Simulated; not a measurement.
## Ir: single-point calculation

System: Ir (P-3m1, 10 atoms in the cell).
Method: DFT, PBE, plane waves, PAW, no spin polarisation.

The structure was built on a prototype by a generator; it need not be a known phase. Some settings of this run were made unusual or wrong on purpose. Figures and captions count atoms from 1; the log counts them from 0 in places.

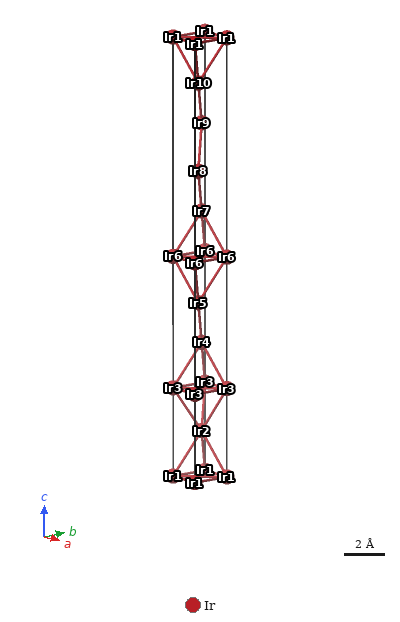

The input geometry (ball-and-stick view of the cell of the calculation, seen slightly off an axis; atoms are numbered from 1 in the order of the input). Near neighbours in the crystal (not all of them lie inside the picture): Ir has 12 Ir at 2.73 to 2.76 Å.

## The input
```yaml
crystal:
  lattice:
    - [2.737968456, 0.0, 0.0]
    - [-1.368984228, 2.3711502376, 0.0]
    - [0.0, 0.0, 22.3683016165]
  atoms:
    - { symbol: Ir, position: [0.0, 0.0, -0.0003721592] }
    - { symbol: Ir, position: [0.3333333333, 0.6666666667, 0.0994445516] }
    - { symbol: Ir, position: [0.0, 0.0, 0.200609244] }
    - { symbol: Ir, position: [0.3333333333, 0.6666666667, 0.3003632243] }
    - { symbol: Ir, position: [0.6666666667, 0.3333333333, 0.3999401643] }
    - { symbol: Ir, position: [0.0, 0.0, 0.5000598357] }
    - { symbol: Ir, position: [0.3333333333, 0.6666666667, 0.5996367757] }
    - { symbol: Ir, position: [0.6666666667, 0.3333333333, 0.699390756] }
    - { symbol: Ir, position: [0.3333333333, 0.6666666667, 0.8005554484] }
    - { symbol: Ir, position: [0.6666666667, 0.3333333333, 0.9003721592] }
basis:
  ecutwfc: 420
kpoints:
  mp_grid: { grid: [1, 1, 1] }
hamiltonian:
  xc: pbe
scf:
  occupations: { method: gaussian, width: 0.1 }
  max_iter: 50
output:
  forces: true
  eigenvalues: true
  stress: true
```

Hardware: 1 thread of AMD EPYC (Zen 3), 189 GiB of memory available, shared host.

Launched with:
```bash
dft run input.yaml --threads 1 --pin off --max-ram 2560MiB --backend cpu --events-out ev --progress --plain --runs-dir out
```

## Output
```
Engine: dft, x86_64-unknown-linux-gnu
Pseudopotentials: kind: paw
Pseudopotential: Ir, paw, valence charge 17, recommended cutoff 420 eV (normal), Ir.paw
Functional definition: PBE
  parameter kappa = 0.804
  parameter beta = 0.06672455060314922
  exchange = pbe_x(kappa = kappa, mu = beta*pi^2/3)
  correlation = pbe_c(beta = beta)
Crystal: 10 atoms, lattice volume = 145.218 Å³
Basis set: ecut = 420 eV, 2853 PW (Γ), exchange–correlation on 40×40×300 points (8 copies of the dense FFT grid, shifted against one another)
Bands: 102, of which v1, the nominal top of the filled ones, is band 85 counted from 1 (84 counted from 0)
Symmetry: 12 space group operations
Space group: P-3m1 (ITA 164), of the structure as read, at distance tolerance 5.3e-5 Å
k-points: 1
Non-local potential: Ir, projectors of the file, l = 0: 3, l = 1: 2, l = 2: 2, l = 3: 1
PAW form: soft (Blöchl's): semilocal exchange-correlation on the pseudo side does not see the compensation charge
PAW one-centre angular grid: Ir, 590 points (default); XC on 64 Gauss nodes
Initial density: superposition of atomic densities (neutral atoms: chi_scale 0, normalization atom), corrected by the library's trained network
Initial wavefunctions: pseudopotential atomic-orbital guess
Functional: x = pbe(κ = 0.804, μ = 0.2195149727645171), c = pbe(β = 0.06672455060314922)
SCF iter   1: F=—  HF=-119385.730441 eV  |F-HF|=—  |Δ(HF+E_count)|=         —  Δρ=1.44e-1  dr2=1.73e1  ethr=1.77e-3  ⟨swp⟩=6.0  Hψ=340  notcnv=0
preconditioner: auto → Resta (q_TF=auto, 2.801 Å⁻¹)  ε∞=32.2  [insulator: Δε(μ)=0.134 eV  Ē_g=5.235 eV  σ=0.100 eV  W_gap=0.65  n_scr=60 (ndim 8)  ℏωp=29.2 eV  f_vac=0.000  D(μ)=37.86/eV (n_scr^D=726)  ε∞_Penn≈32.2]
SCF iter   2: F=—  HF=-119382.654312 eV  |F-HF|=—  |Δ(HF+E_count)|=    3.08e0  Δρ=7.37e-2  dr2=5.02e0  ethr=1.77e-3  ⟨swp⟩=3.0  Hψ=202  notcnv=0  defer=8
preconditioner: auto → Kerker (q_TF=auto, 2.801 Å⁻¹)  [metal: Δε(μ)=0.061 eV  Ē_g=5.058 eV  σ=0.100 eV  W_gap=0.32  n_scr=60 (ndim 8)  ℏωp=29.2 eV  f_vac=0.000  D(μ)=54.33/eV (n_scr^D=1414)]
SCF iter   3: F=—  HF=-119381.495489 eV  |F-HF|=—  |Δ(HF+E_count)|=    1.16e0  Δρ=1.27e-2  dr2=9.42e-1  ethr=1.77e-3  ⟨swp⟩=2.0  Hψ=148  notcnv=0  defer=8
SCF iter   4: F=—  HF=-119381.477428 eV  |F-HF|=—  |Δ(HF+E_count)|=   1.81e-2  Δρ=6.31e-3  dr2=7.09e-2  ethr=5.54e-4  ⟨swp⟩=1.0  Hψ=118  notcnv=0  defer=8
SCF iter   5: F=—  HF=-119381.468153 eV  |F-HF|=—  |Δ(HF+E_count)|=   9.28e-3  Δρ=1.88e-3  dr2=4.86e-3  ethr=4.17e-5  ⟨swp⟩=1.0  Hψ=94  notcnv=0  defer=8
SCF iter   6: F=—  HF=-119381.467373 eV  |F-HF|=—  |Δ(HF+E_count)|=   7.80e-4  Δρ=4.40e-4  dr2=3.26e-3  ethr=2.86e-6  ⟨swp⟩=4.0  Hψ=309  notcnv=0
automatic band count: iteration 6 solves 99 bands in place of 102: the levels show a gap, and the empty bands left out lie too high to hold charge; the band table lists the bands solved (type scf.n_extra_bands for more)
automatic band count: iteration 6 solves 102 bands in place of 99: the fill leaves degenerate levels part filled, so the SCF keeps every band
SCF iter   7: F=—  HF=-119381.467365 eV  |F-HF|=—  |Δ(HF+E_count)|=   7.92e-6  Δρ=1.24e-4  dr2=1.79e-4  ethr=1.92e-6  ⟨swp⟩=1.0  Hψ=118  notcnv=0
SCF iter   8: F=—  HF=-119381.467363 eV  |F-HF|=—  |Δ(HF+E_count)|=   1.86e-6  Δρ=2.23e-5  dr2=7.68e-6  ethr=1.05e-7  ⟨swp⟩=1.0  Hψ=94  notcnv=0
SCF iter   9: F=—  HF=-119381.467348 eV  |F-HF|=—  |Δ(HF+E_count)|=   1.47e-5  Δρ=5.68e-6  dr2=4.09e-7  ethr=4.52e-9  ⟨swp⟩=1.0  Hψ=94  notcnv=0
SCF iter  10: F=-119381.467348 eV  HF=-119381.467348 eV  |F-HF|=9.71e-8  |Δ(HF+E_count)|=   2.56e-9  Δρ=1.89e-6  dr2=9.86e-8  ethr=5.88e-11  ⟨swp⟩=7.0  Hψ=358  notcnv=0
SCF 1 converged in 10 iterations: F = -119381.467348 eV  dr2 = 9.86e-8
  greatest PAW one-centre occupation: 1.003 electrons in one spin orbital (limit 2), on the Ir atom at site 5 (counted from 0), in its partial waves of l = 1
```

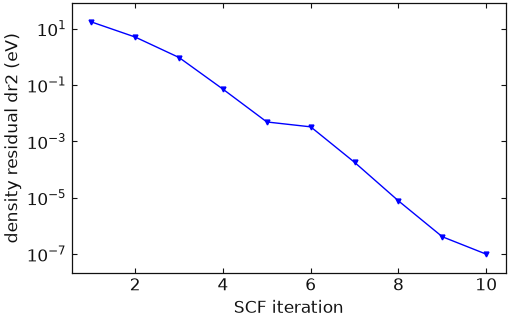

Convergence of the self-consistent field: density residual dr2 against the SCF iteration. The residual falls at every step.

```
SCF converged after 10 iterations
Free energy (F): -119381.467348 eV
Harris-Foulkes:  -119381.467348 eV  (|F-HF|=9.71e-8)
Internal energy: -119381.173227 eV  (E = F + TS)
E sigma→0 (E₀):  -119381.320288 eV
Entropy (-TS):   -0.294121 eV (-29.412 meV/atom)
Fermi energy:    23.747583 eV
--- Per-component energies (eV) ---
  E_band       = -964.802568
  E_kinetic    = 6165.119412
  E_local      = -10946.617749  (includes V_loc(G=0)·N_el)
  E_nonlocal   = 756.160370
  E_hartree    = 4194.640937
  E_xc         = -2678.057321
  E_vxc        = -2998.991847  (∫ρ·V_xc dr)
  E_paw        = -92241.326301  (= ΣΔE_a)
  E_vpaw       = -2329.755838  (= ΣTr[D̂ρ^β])
  E_aug_tail   = 0.000543  (compensation charges beyond the density's cutoff)
  E_ewald      = -24631.093118
  E_smearing   = -0.294121  (= −TS)
  E_closure    = -0.000000  (closes the sum)
  Σ components = -119381.467348   (vs F -119381.467348, Δ=0.00e0)
--- Forces (eV/Å), atoms counted from 1 ---
  atom   1  Ir     0.00000000     0.00000000     1.58242695
  atom   2  Ir     0.00000000    -0.00000000     0.83283858
  atom   3  Ir    -0.00000000    -0.00000000    -1.02560410
  atom   4  Ir    -0.00000000    -0.00000000    -1.01970801
  atom   5  Ir     0.00000000    -0.00000000     0.46535922
  atom   6  Ir    -0.00000000     0.00000000    -0.46535922
  atom   7  Ir     0.00000000     0.00000000     1.01970801
  atom   8  Ir     0.00000000     0.00000000     1.02560410
  atom   9  Ir    -0.00000000     0.00000000    -0.83283858
  atom  10  Ir    -0.00000000    -0.00000000    -1.58242695
  max |Σ_I F_I| component: 2.72e-24 eV/Å
--- Stress (GPa, compression-positive) ---
       16.627931       0.000000       0.000000
        0.000000      16.627931       0.000000
        0.000000      -0.000000       5.069600
  P = ⅓ Tr σ = 12.7752 GPa (127.752 kbar)
--- Band table (eV) ---
  k-point 0: bands = ["-67.8376", "-67.8066", "-67.7676", "-67.7620", "-67.7505", "-67.7479", "-67.7354", "-67.7135", "-67.7017", "-67.7005", "-25.6761", "-25.6042", "-25.5359", "-25.4021", "-25.3581", "-25.1714", "-25.1609", "-24.9998", "-24.9413", "-24.8973", "-24.0946", "-24.0946", "-24.0690", "-24.0690", "-24.0508", "-24.0508", "-24.0376", "-24.0376", "-24.0285", "-24.0285", "-24.0058", "-24.0058", "-24.0012", "-24.0012", "-23.9806", "-23.9806", "-23.9585", "-23.9585", "-23.9487", "-23.9487", "14.1414", "14.5553", "14.6467", "15.8272", "15.8415", "17.1331", "17.1334", "17.4611", "17.4769", "17.5121", "20.4175", "20.4299", "20.6669", "20.6836", "20.8483", "20.8495", "21.0723", "21.4484", "21.4484", "21.5357", "21.5357", "21.5425", "21.5425", "21.6028", "21.6028", "21.7966", "21.7966", "21.7983", "21.7983", "21.9210", "21.9210", "21.9832", "21.9832", "22.2293", "22.2293", "22.2654", "22.2654", "22.4610", "22.4870", "23.1216", "23.1216", "23.2706", "23.2706", "23.7513", "23.7513", "23.7753", "23.7753", "23.8173", "23.8173", "23.8898", "24.3951", "24.3951", "24.4977", "24.4977", "25.0537", "25.0537", "25.2994", "25.2994", "25.5022", "25.5022", "31.6948", "33.5915"]
```

## What the run reported

- outcome: converged
- space group (tolerance 0.01 Å): P-3m1 (164)
- electrons treated: 170
- free energy: −119381.4673 eV
- Fermi energy: 23.748 eV
- gap on the k-point mesh: none (metallic)
- pressure: 12.78 GPa
- largest force (length of the vector): 1.582 eV/Å
- wall time: 3.9 s
- peak memory: 0.34 GiB

## What went wrong

A setting was made wrong on purpose: one k-point for a small cell (`kpoints.mp_grid.grid`). One point cannot sample the zone of a small cell. The run converged all the same; its numbers are those of the faulty input and shouldn't be used.
